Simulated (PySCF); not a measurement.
**EPR calculation of Si2NH4Cl**

Si2NH4Cl, multiplicity 3, computed with UKS BHandHLYP, IGLO-III on Cl N Si, pcH-1 on H, non-relativistic, mean-field spin-orbit, GIAO (PySCF 2.14.0).

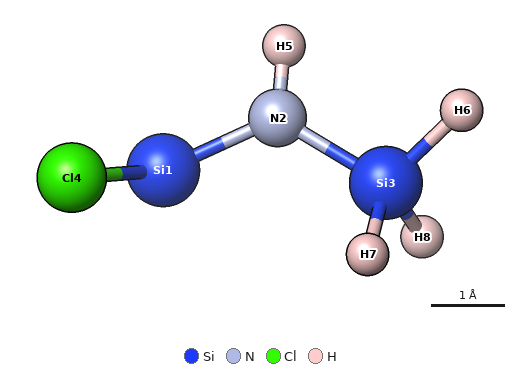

The input geometry (ball-and-stick view, seen at a tilt; atoms are numbered from 1 in the order of the input). Bond lengths as drawn: Cl–Si 2.08 Å, H–N 1.02 Å, H–Si 1.49 Å and N–Si 1.73 to 1.76 Å.

Input:
```
{"job": {"kind": "epr", "xc": "BHandHLYP"}, "charge": 0, "multiplicity": 3}
Si    -1.858514     0.710139    -0.044374
N     -0.198783     0.610323     0.433521
Si     1.040033    -0.296708    -0.425196
Cl    -3.247897    -0.599366     0.791677
H      0.109357     1.228162     1.182151
H      2.218654    -0.416316     0.486137
H      0.498861    -1.642857    -0.765828
H      1.479813     0.374385    -1.686302
```

The first line tells a small driver script what to run in PySCF; the rest is the geometry in Å.

Hardware: 1 CPU thread, shared host.

Run as:
```bash
OMP_NUM_THREADS=1 python <driver script> task.json out
```

Log:
```
UKS, coarse grid
  cycle   1  E = -1096.29490352  |g| = 2.89e-01
  cycle   2  E = -1096.30924146  |g| = 2.64e-01
  cycle   3  E = -1096.33918010  |g| = 5.59e-02
  cycle   4  E = -1096.34076031  |g| = 2.15e-02
  cycle   5  E = -1096.34108308  |g| = 8.26e-03
  cycle   6  E = -1096.34116129  |g| = 2.69e-03
  cycle   7  E = -1096.34118086  |g| = 1.29e-03
  cycle   8  E = -1096.34118589  |g| = 5.31e-04
UKS, final grid
  cycle   1  E = -1096.34120288  |g| = 3.20e-04
  cycle   2  E = -1096.34120309  |g| = 2.56e-04
  cycle   3  E = -1096.34120315  |g| = 1.34e-04
  cycle   4  E = -1096.34120322  |g| = 8.54e-05
  cycle   5  E = -1096.34120323  |g| = 1.21e-05
E = -1096.34120323 Eh   <S^2> = 2.0051 (exact 2.0000)
g shifts (ppm)      1          2          3
  rmc          -180       -180       -180
  gc             42         49         16
  oz_so       -2484        612       1842
  total       -2622        481       1678
hyperfine (MHz)  atom isotope    a_iso     a_fc   dipolar eigenvalues
    0  29Si    -760.89    -762.21    -87.24      8.94     78.31
    1   14N      22.01      21.98     -4.38     -3.20      7.58
    2  29Si     -20.50     -20.52     -2.62      1.16      1.46
    3  35Cl      27.49      27.07    -23.12     -1.75     24.87
    4    1H      29.47      29.45     -7.02     -2.12      9.15
    5    1H       9.76       9.77     -1.13     -0.78      1.91
    6    1H       1.99       1.99     -1.96     -1.08      3.04
    7    1H      -0.97      -0.97     -1.55     -1.13      2.69
zero-field splitting (cm-1)  D = -0.4522  E = -0.0595  (spin-spin -0.1904, spin-orbit -0.5643)
```

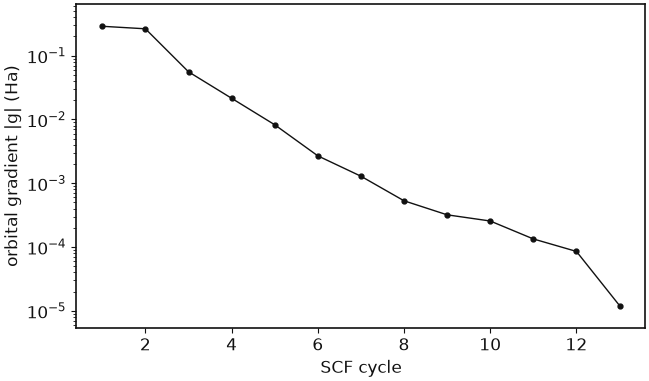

Convergence of the self-consistent field: orbital gradient |g| against the SCF cycle. All cycles printed in the log are drawn one after another.

Key numbers:

- outcome: converged
- total energy: −1096.341203 hartree
- ⟨S²⟩: 2.005
- isotropic g: 2.0022
- wall time: 67 s
- peak memory: 0.6 GiB

Hardware: one thread of Arm Neoverse V1. The machine was shared with other jobs.
